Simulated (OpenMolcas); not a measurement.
## Run report: NO₂F, excited-state calculation (part 1 of 4)

NO₂F (nitryl fluoride), computed with MC-PDFT (tPBE)/ANO-R2, sfX2C (OpenMolcas 26.06).

The geometry comes from this level: PBE0-D4/def2-TZVP.

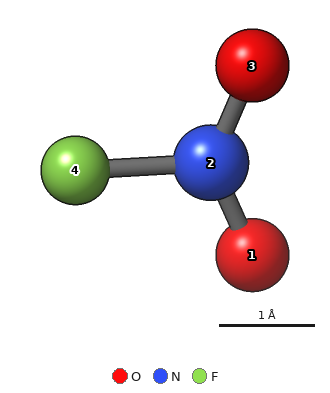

Figure 1. The structure (ball-and-stick view, seen at a tilt; atoms are numbered from 1 in the order of the input).

### The input
```
* FNO2 MC-PDFT
>>> EXPORT MOLCAS_PRINT=2
&GATEWAY
Coord=geom.xyz
Basis=ANO-R2
Group=NoSym
RICD
&SEWARD
&RASSCF
FileOrb=$CurrDir/step2.RasOrb
Spin=1
Nactel=6 0 0
Inactive=13
Ras2=4
CIRoot=2 2 1
OrbListing=NoCore
XMSI
&MCPDFT
KSDFT=T:PBE
MSPDFT
```

### File geom.xyz
```
4

O      0.188290     0.469930     1.120250
N      0.079720    -0.071800     0.089140
O      0.476580    -1.068680    -0.376880
F     -0.744590     0.670550    -0.832510
```

Hardware: 1 thread of Arm Neoverse V2, 24 GiB of memory available, shared host.

Launched with:
```bash
export MOLCAS_MEM=1860
pymolcas step4.inp > step4.log
```

### What the program printed
```
--- Start Module: gateway ---

                                              &GATEWAY

                       available to each process: 1.9 GB of memory, 1 thread

++    Symmetry information:
      ---------------------

                    Character Table for C1

                             E
                    a        1  x, y, xy, Rz, z, xz, Ry, yz, Rx, I
--

++    Basis set information:
      ----------------------

      Basis set label: O.ANO-R...4S4P2D1F.

      Electronic valence basis set:
      ------------------
      Associated Effective Charge   8.000000 au
      Associated Actual Charge      8.000000 au
      Nuclear Model: Finite nucleus - Gaussian distribution
        Gaussian exponent, Xi/bohr**(-2):  5.86314E+08

      Shell  nPrim  nBasis  Cartesian Spherical Contaminant
         s      13       4        X
         p       8       4        X
         d       4       2                 X
         f       3       1                 X

      Basis set label: N.ANO-R...4S4P2D1F.

      Electronic valence basis set:
      ------------------
      Associated Effective Charge   7.000000 au
      Associated Actual Charge      7.000000 au
      Nuclear Model: Finite nucleus - Gaussian distribution
        Gaussian exponent, Xi/bohr**(-2):  6.28656E+08

      Shell  nPrim  nBasis  Cartesian Spherical Contaminant
         s      13       4        X
         p       8       4        X
         d       4       2                 X
         f       3       1                 X

      Basis set label: O.ANO-R...4S4P2D1F.

      Electronic valence basis set:
      ------------------
      Associated Effective Charge   8.000000 au
      Associated Actual Charge      8.000000 au
      Nuclear Model: Finite nucleus - Gaussian distribution
        Gaussian exponent, Xi/bohr**(-2):  5.86314E+08

      Shell  nPrim  nBasis  Cartesian Spherical Contaminant
         s      13       4        X
         p       8       4        X
         d       4       2                 X
         f       3       1                 X

      Basis set label: F.ANO-R...4S4P2D1F.

      Electronic valence basis set:
      ------------------
      Associated Effective Charge   9.000000 au
      Associated Actual Charge      9.000000 au
      Nuclear Model: Finite nucleus - Gaussian distribution
        Gaussian exponent, Xi/bohr**(-2):  5.35469E+08

      Shell  nPrim  nBasis  Cartesian Spherical Contaminant
         s      13       4        X
         p       8       4        X
         d       4       2                 X
         f       3       1                 X
--

++    Molecular structure info:
      -------------------------

                    ************************************************
                    **** Cartesian Coordinates / bohr, angstrom ****
                    ************************************************

     Center  Label                x              y              z                     x              y              z
        1      O1               0.355817       0.888039       2.116966              0.188290       0.469930       1.120250
        2      N2               0.150649      -0.135682       0.168450              0.079720      -0.071800       0.089140
        3      O3               0.900606      -2.019513      -0.712200              0.476580      -1.068680      -0.376880
        4      F4              -1.407071       1.267156      -1.573216             -0.744590       0.670550      -0.832510

                    ***************************************
                    *    InterNuclear Distances / bohr    *
                    ***************************************

               1 O1            2 N2            3 O3            4 F4
    1 O1       0.000000
    2 N2       2.210613        0.000000
    3 O3       4.093266        2.210610        0.000000
    4 F4       4.107182        2.725408        4.107178        0.000000

                    *******************************************
                    *    InterNuclear Distances / angstrom    *
                    *******************************************

               1 O1            2 N2            3 O3            4 F4
    1 O1       0.000000
    2 N2       1.169806        0.000000
    3 O3       2.166063        1.169804        0.000000
    4 F4       2.173427        1.442224        2.173425        0.000000

                    **************************************
                    *    Valence Bond Angles / degree    *
                    **************************************
                          Atom centers                 Phi
                      1 O1       2 N2       3 O3       135.59
                      1 O1       2 N2       4 F4       112.21
                      3 O3       2 N2       4 F4       112.21
--

            Nuclear Potential Energy            124.47650623 au

--- Stop Module: gateway /rc=_RC_ALL_IS_WELL_ ---

--- Start Module: seward ---

                                              &SEWARD

                       available to each process: 1.9 GB of memory, 1 thread

               SEWARD will generate:
                  Multipole Moment integrals up to order  2
                  Kinetic Energy integrals
                  Nuclear Attraction integrals (finite nuclei - Gaussian type)
                  One-Electron Hamiltonian integrals
                  Velocity integrals
                  Relativistic X2C integrals
                  Orbital angular momentum around ( -0.0696   0.0627  -0.0779 )
                  Velocity quadrupole around ( -0.0696   0.0627  -0.0779 )
                  Atomic mean-field integrals
                  RI decomposed two-electron repulsion integrals stored Cholesky style
                   - acCD auxiliary basis
                   - CD Threshold:   1.00E-04

                   Integrals are discarded if absolute value <: 1.00E-14
                   Integral cutoff threshold is set to       <: 1.00E-16

            Nuclear Potential Energy            124.47650623 au

      Basis set specifications :
      Symmetry species         a
      Basis functions          132

--- Stop Module: seward /rc=_RC_ALL_IS_WELL_ ---
--- Module seward spent 4 seconds ---

--- Start Module: rasscf ---

                                              &RASSCF

                       available to each process: 1.9 GB of memory, 1 thread

      Header of the ONEINT file:
      --------------------------

      OrdInt status: non-squared

      Cartesian coordinates in angstrom:
      -----------------------------------------------------
      No.  Label        X            Y            Z
      -----------------------------------------------------
       1   O1         0.18829000   0.46993000   1.12025000
       2   N2         0.07972000  -0.07180000   0.08914000
       3   O3         0.47658000  -1.06868000  -0.37688000
       4   F4        -0.74459000   0.67055000  -0.83251000
      -----------------------------------------------------
      Nuclear repulsion energy =  124.47650623

++    Wave function specifications:
      -----------------------------

      Number of closed shell electrons          26
      Number of electrons in active shells       6
      Max number of holes in RAS1 space          0
      Max nr of electrons in RAS3 space          0
      Number of inactive orbitals               13
      Number of active orbitals                  4
      Number of secondary orbitals             115
      Spin quantum number                      0.0
      State symmetry                             1
--

++    Orbital specifications:
      -----------------------

      Symmetry species                           1
                                                 a
      Frozen orbitals                            0
      Inactive orbitals                         13
      Active orbitals                            4
      RAS1 orbitals                              0
      RAS2 orbitals                              4
      RAS3 orbitals                              0
      Secondary orbitals                       115
      Deleted orbitals                           0
      Number of basis functions                132
--

++    CI expansion specifications:
      ----------------------------

      Number of CSFs                            10
      Number of spin combinations               10
      Number of determinants                    16
      Number of root(s) required                 2
      Root chosen for geometry opt.              2
      CI roots used                              1     2
      weights                                0.500 0.500
      highest root included in the CI            2
      max. size of the explicit Hamiltonian     10
--

++    Optimization specifications:
      ----------------------------

      RASSCF algorithm: LK RI/DF
      Maximum number of macro iterations       200
      Maximum number of SX iterations          100
      Threshold for RASSCF energy            1.000E-08
      Threshold for max MO rotation          1.000E-01
      Threshold for max BLB element          1.000E-04
      Level shift parameter                  5.000E-01
      Make Quasi-Newton update
--

      The MO-coefficients are taken from the file:
      step2.RasOrb
      Title: RASSCF average (pseudo-natural) orbitals

      Total molecular charge    0.00

      ************************************************************************************************************************
      *                                            Wave function control section                                             *
      ************************************************************************************************************************

                                         RASSCF iterations: Energy and convergence statistics
                                         ----------------------------------------------------

          iter iter root      energy       change     param      element    value   shift minimum  type update hh:mm:ss
 Nr of preliminary CI iterations:   1
        1   1    5    0  -303.63896306    0.00E+00  -1.04E-03   14  23 1 -4.77E-05   0.12   0.00    SX    NO    0:00:00
        2   1    5    0  -303.63896308   -1.81E-08*  1.30E-03   14  23 1 -1.97E-05   0.12   0.00    SX    NO    0:00:00
        3   1    5    0  -303.63896308   -4.68E-09  -1.63E-03    8  19 1  1.65E-05   0.12   0.00    SX    NO    0:00:00
        4   1    5    0  -303.63896309   -4.61E-09   2.04E-03   14  23 1 -6.87E-06   0.12   0.00    SX    NO    0:00:00
      Convergence after  4 iterations
        5   1    5    0  -303.63896309   -5.66E-09   2.04E-03    8  19 1  7.37E-06   0.12   0.00    SX    NO    0:00:00

 =======================================================================

           Do_Rotate.txt is found in scratch directory.
           Following properties are for XMS intermediate states.

 =======================================================================

      ************************************************************************************************************************
                                                      Wave function printout:
                       occupation of active orbitals, and spin coupling of open shells (u,d: Spin up or down)
      ************************************************************************************************************************

      Note: transformation to natural orbitals
      has been made, which may change the order of the CSFs.

      printout of CI-coefficients larger than  0.05 for root  1
      energy=    -303.804890
      conf/sym  1111     Coeff  Weight
             1  2220  -0.96211 0.92566
             3  2202   0.15619 0.02440
             6  u22d   0.20818 0.04334
            10  0222   0.07978 0.00637

      printout of CI-coefficients larger than  0.05 for root  2
      energy=    -303.473036
      conf/sym  1111     Coeff  Weight
             2  22ud   0.96290 0.92718
             7  u2d2   0.26980 0.07279

      Natural orbitals and occupation numbers for root  1
      sym 1:   1.979549   1.999923   1.951207   0.069321

      Natural orbitals and occupation numbers for root  2
      sym 1:   2.000000   2.000000   1.000006   0.999994

      ************************************************************************************************************************
      *                                                    Final results                                                     *
      ************************************************************************************************************************

++    Final optimization conditions:
      ------------------------------

      Average CI energy                            -303.63896309
      RASSCF energy for state  2                   -303.47303602
      Super-CI energy                                -0.00000000
      RASSCF energy change                           -0.00000001
      Max change in MO coefficients              -1.596E-03
      Max non-diagonal density matrix element     2.040E-03
      Maximum BLB matrix element                  7.373E-06
      (orbital pair   8,  19 in symmetry   1)
      Norm of electronic gradient            7.016E-02
--

      Final state energy(ies):
      ------------------------

::    RASSCF root number  1 Total energy:   -303.80489017
::    RASSCF root number  2 Total energy:   -303.47303602

++    Molecular orbitals:
      -------------------

      Pseudonatural active orbitals and approximate occupation numbers

      Molecular orbitals for symmetry species 1: a

      Orbital                 1         2         3         4         5         6         7         8         9        10
      Energy           -26.3928  -20.7083  -20.7083  -15.9323   -1.7591   -1.6058   -1.5312   -0.9712   -0.8621   -0.8248
      Occ. No.           2.0000    2.0000    2.0000    2.0000    2.0000    2.0000    2.0000    2.0000    2.0000    2.0000
```

Cost: the OpenMolcas run behind this (4 atoms in its input) took 14 s on one thread of Arm Neoverse V2. The machine was shared, so the time is rough.
